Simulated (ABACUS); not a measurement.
**Geometry relaxation, with input and output: GdO (part 1 of 4)**

System: GdO (2 atoms in the cell).
Method: Kohn-Sham DFT of a periodic cell, PBE, PseudoDojo NC SR 0.4.1 PBE standard, lanthanides 3+ (f in core), no spin polarisation (ABACUS 3.10.1).

The structure was built on a prototype by a generator; it need not be a known phase. It belongs to a series of runs on one base structure; here: pressure_kbar = 50.

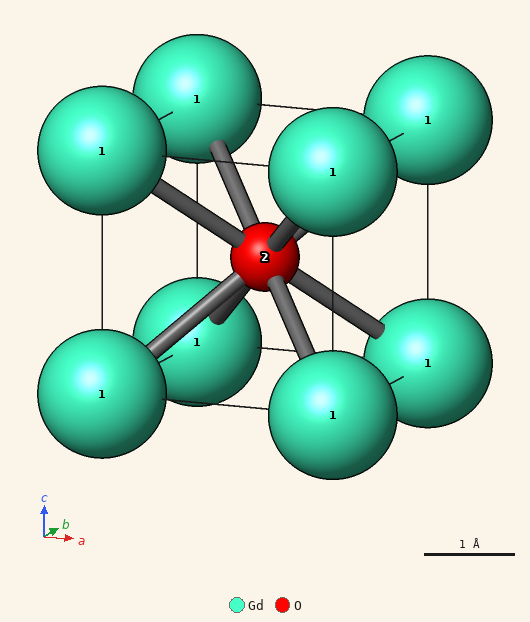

The starting structure (ball-and-stick view of the cell of the calculation, seen slightly off an axis; atoms are numbered from 1 in the order of the input). An atom can appear more than once, as a periodic image. Near neighbours in the periodic cell (some may lie outside the picture): Gd has 8 O at 2.43 Å; O has 8 Gd at 2.43 Å.

Input
```
INPUT_PARAMETERS
suffix              GdO
calculation         cell-relax
basis_type          pw
pseudo_dir          ./
symmetry            1
dft_functional      pbe
ecutwfc             84
pseudo_rcut         10
nspin               1
nbands              13
ks_solver           dav
smearing_method     fd
smearing_sigma      0.00367493
scf_thr             1e-08
scf_nmax            100
mixing_type         broyden
mixing_beta         0.7
cal_force           1
cal_stress          1
relax_nmax          60
force_thr_ev        0.02
relax_method        cg
out_stru            1
stress_thr          0.5
press1              50
press2              50
press3              50
kpar                4
```

File STRU
```
ATOMIC_SPECIES
Gd 157.2500 Gd.upf
O 15.9990 O.upf

LATTICE_CONSTANT
1.8897261246

LATTICE_VECTORS
2.8018137600 0.0000000000 0.0000000000
0.0000000000 2.8018137600 0.0000000000
0.0000000000 0.0000000000 2.8018137600

ATOMIC_POSITIONS
Direct

Gd
0.0
1
0.0000000000 0.0000000000 0.0000000000 1 1 1

O
0.0
1
0.5000000000 0.5000000000 0.5000000000 1 1 1
```

File KPT
```
K_POINTS
0
Gamma
6 6 6 0 0 0
```

Run on 4 threads of Intel Xeon @ 2.50GHz (Skylake/Cascade Lake), 16 GiB of memory available, shared host.

Launch command:
```bash
OMP_NUM_THREADS=1 mpirun -np 4 abacus > log
```

The program's output
```
ABACUS v3.10.1

               Atomic-orbital Based Ab-initio Computation at UStc

 ------------------------------------------------------------------------------------

 READING GENERAL INFORMATION
                           global_out_dir = OUT.GdO/
                           global_in_card = INPUT
                               pseudo_dir = ./
                              orbital_dir =
                                    DSIZE = 4
                                    GSIZE = 1

 READING UNITCELL INFORMATION
                                    ntype = 2
                  lattice constant (Bohr) = 1.88973
              lattice constant (Angstrom) = 1

 READING ATOM TYPE 1
                               atom label = Gd
                      L=0, number of zeta = 1
                      L=1, number of zeta = 1
                      L=2, number of zeta = 1
             number of atom for this type = 1

 READING ATOM TYPE 2
                               atom label = O
                      L=0, number of zeta = 1
                      L=1, number of zeta = 1
                      L=2, number of zeta = 1
             number of atom for this type = 1

                        TOTAL ATOM NUMBER = 2
DIRECT COORDINATES
    atom                   x                   y                   z     mag                  vx                  vy                  vz
taud_Gd1            0.0000000000        0.0000000000        0.0000000000  0.0000        0.0000000000        0.0000000000        0.0000000000
taud_O1            0.5000000000        0.5000000000        0.5000000000  0.0000        0.0000000000        0.0000000000        0.0000000000

                          Volume (Bohr^3) = 148.428
                             Volume (A^3) = 21.9947

 Lattice vectors: (Cartesian coordinate: in unit of a_0)
             +2.80181                  +0                  +0
                   +0            +2.80181                  +0
                   +0                  +0            +2.80181
 Reciprocal vectors: (Cartesian coordinate: in unit of 2 pi/a_0)
            +0.356912                  -0                  +0
                   -0           +0.356912                  -0
                   +0                  -0           +0.356912
 The esolver type has been set to : ksdft_pw

                PAO radial cut off (Bohr) = 10

 Read in pseudopotential file is Gd.upf
                     pseudopotential type = NC
          exchange-correlation functional = PBE
                 nonlocal core correction = 1
                        valence electrons = 11
                                     lmax = 3
                           number of zeta = 4
                     number of projectors = 7
                           L of projector = 0
                           L of projector = 0
                           L of projector = 1
                           L of projector = 1
                           L of projector = 2
                           L of projector = 2
                           L of projector = 3
                PAO radial cut off (Bohr) = 10

 Read in pseudopotential file is O.upf
                     pseudopotential type = NC
          exchange-correlation functional = PBE
                 nonlocal core correction = 1
                        valence electrons = 6
                                     lmax = 2
                           number of zeta = 2
                     number of projectors = 5
                           L of projector = 0
                           L of projector = 0
                           L of projector = 1
                           L of projector = 1
                           L of projector = 2
     initial pseudo atomic orbital number = 14

 SETUP THE ELECTRONS NUMBER
            electron number of element Gd = 11
      total electron number of element Gd = 11
             electron number of element O = 6
       total electron number of element O = 6
            AUTOSET number of electrons:  = 17
                           occupied bands = 9
                                   NBANDS = 13
                                   NLOCAL = 18

%%%%%%%%%%%%%%%%%%%%%%%%%%%%%%%%%%%%%%%%%%%%%%%%%%%%%%%%%%%%%%%%%%%%%%%%%%%%%%%%%%%%%%%%%%%%%%%%%%%%%%%%%%
 Warning: the number of valence electrons in pseudopotential > 10 for Gd: [Xe] 4f7 5d1 6s2
 Pseudopotentials with additional electrons can yield (more) accurate outcomes, but may be less efficient.
 If you're confident that your chosen pseudopotential is appropriate, you can safely ignore this warning.
%%%%%%%%%%%%%%%%%%%%%%%%%%%%%%%%%%%%%%%%%%%%%%%%%%%%%%%%%%%%%%%%%%%%%%%%%%%%%%%%%%%%%%%%%%%%%%%%%%%%%%%%%%

 SETUP THE PLANE WAVE BASIS
 energy cutoff for charge/potential (unit:Ry) = 336
            fft grid for charge/potential = [ 32, 32, 32 ]
                        fft grid division = [ 1, 1, 1 ]
        big fft grid for charge/potential = [ 32, 32, 32 ]
                                     nbxx = 32768
                                     nrxx = 32768

 SETUP PLANE WAVES FOR CHARGE/POTENTIAL
                    number of plane waves = 15515
                         number of sticks = 749

 PARALLEL PW FOR CHARGE/POTENTIAL
     PROC   COLUMNS(POT)             PW
        1            749          15515
 --------------- sum -------------------
        1            749          15515
                            number of |g| = 202
                                  max |g| = 30.3179
                                  min |g| = 0

----------- Double Check Mixing Parameters Begin ------------
mixing_type: broyden
mixing_beta: 0.7
mixing_gg0: 1
mixing_gg0_min: 0.1
mixing_ndim: 8
----------- Double Check Mixing Parameters End ------------

 LATTICE VECTORS: (CARTESIAN COORDINATE: IN UNIT OF A0)
             +2.80181                  +0                  +0
                   +0            +2.80181                  +0
                   +0                  +0            +2.80181
                       right hand lattice = 1
                                   NORM_A = 2.80181
                                   NORM_B = 2.80181
                                   NORM_C = 2.80181
                           ALPHA (DEGREE) = 90
                           BETA  (DEGREE) = 90
                           GAMMA (DEGREE) = 90

 The lattice vectors have been changed (STRU_SIMPLE.cif)

(for optimal symmetric configuration:)
                             BRAVAIS TYPE = 1
                     BRAVAIS LATTICE NAME = 01. Cubic P (simple)
                                    ibrav = 1
                                    IBRAV = 1
                                  BRAVAIS = SIMPLE CUBIC
                       LATTICE CONSTANT A = 2.80181
Original cell was already a primitive cell.
                        ROTATION MATRICES = 48
              PURE POINT GROUP OPERATIONS = 48
                   SPACE GROUP OPERATIONS = 48
                              POINT GROUP = O_h
               POINT GROUP IN SPACE GROUP = O_h

 SETUP K-POINTS
                                    nspin = 1
                   Input type of k points = Monkhorst-Pack(Gamma)
                                   nkstot = 216
                       right hand lattice = 1
(for reciprocal lattice: )
                             BRAVAIS TYPE = 1
                     BRAVAIS LATTICE NAME = 01. Cubic P (simple)
                                    ibrav = 1
                       right hand lattice = 1
(for k-lattice: )
                             BRAVAIS TYPE = 1
                     BRAVAIS LATTICE NAME = 01. Cubic P (simple)
                                    ibrav = 1
                       right hand lattice = 1
                        ROTATION MATRICES = 48
                               nkstot_ibz = 20
K-POINTS REDUCTION ACCORDING TO SYMMETRY
     IBZ    DIRECT_X    DIRECT_Y    DIRECT_Z  WEIGHT  ibz2bz
       1  0.00000000  0.00000000  0.00000000  0.0046       0
       2  0.16666667  0.00000000  0.00000000  0.0278       1
       3  0.33333333  0.00000000  0.00000000  0.0278       2
       4  0.50000000  0.00000000  0.00000000  0.0139       3
       5  0.16666667  0.16666667  0.00000000  0.0556       7
       6  0.33333333  0.16666667  0.00000000  0.1111       8
       7  0.50000000  0.16666667  0.00000000  0.0556       9
       8  0.33333333  0.33333333  0.00000000  0.0556      14
       9  0.50000000  0.33333333  0.00000000  0.0556      15
      10  0.50000000  0.50000000  0.00000000  0.0139      21
      11  0.16666667  0.16666667  0.16666667  0.0370      43
      12  0.33333333  0.16666667  0.16666667  0.1111      44
      13  0.50000000  0.16666667  0.16666667  0.0556      45
      14  0.33333333  0.33333333  0.16666667  0.1111      50
      15  0.50000000  0.33333333  0.16666667  0.1111      51
      16  0.50000000  0.50000000  0.16666667  0.0278      57
      17  0.33333333  0.33333333  0.33333333  0.0370      86
      18  0.50000000  0.33333333  0.33333333  0.0556      87
      19  0.50000000  0.50000000  0.33333333  0.0278      93
      20  0.50000000  0.50000000  0.50000000  0.0046     129

                               nkstot now = 20
[... K-POINTS DIRECT COORDINATES: 20 rows ...]

           k-point number in this process = 5
       minimum distributed K point number = 5
[... stars of the k points ...]

[... K-POINTS CARTESIAN COORDINATES: 5 rows ...]

[... K-POINTS DIRECT COORDINATES: 5 rows ...]

 SETUP PLANE WAVES FOR WAVE FUNCTIONS
     energy cutoff for wavefunc (unit:Ry) = 84
              fft grid for wave functions = [ 32, 32, 32 ]
                    number of plane waves = 2325
                         number of sticks = 213

 PARALLEL PW FOR WAVE FUNCTIONS
     PROC   COLUMNS(POT)             PW
        1            213           2325
 --------------- sum -------------------
        1            213           2325

 SETUP NONLOCAL PSEUDOPOTENTIALS IN PLANE WAVE BASIS
 Gd non-local projectors:
 projector 1 L=0
 projector 2 L=0
 projector 3 L=1
 projector 4 L=1
 projector 5 L=2
 projector 6 L=2
 projector 7 L=3
 O non-local projectors:
 projector 1 L=0
 projector 2 L=0
 projector 3 L=1
 projector 4 L=1
 projector 5 L=2
      TOTAL NUMBER OF NONLOCAL PROJECTORS = 38

 Init Non-Local PseudoPotential table :
 Init Non-Local-Pseudopotential done.

                                     npwx = 1936

 Make real space PAO into reciprocal space.
       max mesh points in Pseudopotential = 1001
     dq(describe PAO in reciprocal space) = 0.01
                                    max q = 1841

 number of pseudo atomic orbitals for Gd is 4
WARNING: norm of atomic wavefunction # 3 of atomic type Gd is 0.999494, renormalized
WARNING: norm of atomic wavefunction # 4 of atomic type Gd is 0.999103, renormalized

 number of pseudo atomic orbitals for O is 2

 -------------------------------------------
 STEP OF RELAXATION : 1
 -------------------------------------------
                                 init_chg = atomic

 PW ALGORITHM --------------- ION=   1  ELEC=   1--------------------------------

 Density error is 0.236625502939
                          Error Threshold = 0.01
----------------------------------------------------------
     Energy           Rydberg                 eV
----------------------------------------------------------
 E_KohnSham     -116.2844088981      -1582.1305495764
 E_Harris       -115.0915213556      -1565.9004819248
 E_Fermi        1.5338554939         20.8691746251
----------------------------------------------------------

 PW ALGORITHM --------------- ION=   1  ELEC=   2--------------------------------

 Density error is 0.225660530565
                          Error Threshold = 0.00139191472317
----------------------------------------------------------
     Energy           Rydberg                 eV
----------------------------------------------------------
 E_KohnSham     -116.3431085326      -1582.9291990757
 E_Harris       -117.8411504827      -1603.3111054405
 E_Fermi        1.5131636606         20.5876477914
----------------------------------------------------------

 PW ALGORITHM --------------- ION=   1  ELEC=   3--------------------------------

 Density error is 0.00124176022433
                          Error Threshold = 0.00132741488568
----------------------------------------------------------
     Energy           Rydberg                 eV
----------------------------------------------------------
 E_KohnSham     -116.3881178219      -1583.5415818736
 E_Harris       -116.3552521594      -1583.0944215948
 E_Fermi        1.5180237866         20.6537731968
----------------------------------------------------------

 PW ALGORITHM --------------- ION=   1  ELEC=   4--------------------------------

 Density error is 0.000825365075585
                          Error Threshold = 7.30447190785e-06
----------------------------------------------------------
     Energy           Rydberg                 eV
----------------------------------------------------------
 E_KohnSham     -116.4048203622      -1583.7688315930
 E_Harris       -116.3254936787      -1582.6895366929
 E_Fermi        1.5143026316         20.6031442860
----------------------------------------------------------

 PW ALGORITHM --------------- ION=   1  ELEC=   5--------------------------------

 Density error is 1.89980912132e-05
                          Error Threshold = 4.85508867991e-06
----------------------------------------------------------
     Energy           Rydberg                 eV
----------------------------------------------------------
 E_KohnSham     -116.4049246132      -1583.7702500005
 E_Harris       -116.3986880416      -1583.6853970902
 E_Fermi        1.5138767603         20.5973500101
----------------------------------------------------------

 PW ALGORITHM --------------- ION=   1  ELEC=   6--------------------------------

 Density error is 6.00016126908e-05
                          Error Threshold = 1.11753477725e-07
----------------------------------------------------------
     Energy           Rydberg                 eV
----------------------------------------------------------
 E_KohnSham     -116.4049276687      -1583.7702915726
 E_Harris       -116.4246450993      -1584.0385609777
 E_Fermi        1.5132922797         20.5893977432
----------------------------------------------------------

 PW ALGORITHM --------------- ION=   1  ELEC=   7--------------------------------

 Density error is 1.55067169142e-06
                          Error Threshold = 1.11753477725e-07
----------------------------------------------------------
     Energy           Rydberg                 eV
----------------------------------------------------------
 E_KohnSham     -116.4049348923      -1583.7703898544
 E_Harris       -116.4079477624      -1583.8113820543
 E_Fermi        1.5135460327         20.5928502294
----------------------------------------------------------

 PW ALGORITHM --------------- ION=   1  ELEC=   8--------------------------------

 Density error is 3.39492483142e-08
                          Error Threshold = 9.12159818481e-09
----------------------------------------------------------
     Energy           Rydberg                 eV
----------------------------------------------------------
 E_KohnSham     -116.4049353252      -1583.7703957437
 E_Harris       -116.4045976666      -1583.7658016628
 E_Fermi        1.5136092820         20.5937107802
----------------------------------------------------------

 PW ALGORITHM --------------- ION=   1  ELEC=   9--------------------------------

 Density error is 1.46053561311e-08
                          Error Threshold = 1.99701460672e-10
----------------------------------------------------------
     Energy           Rydberg                 eV
```

Timing: the PBE cell relaxation behind this (2 atoms in its input) took 13 s of wall time on 4 MPI ranks of Intel Xeon Platinum 8259CL (Skylake/Cascade Lake). The machine was shared with other jobs, which can slow a run.
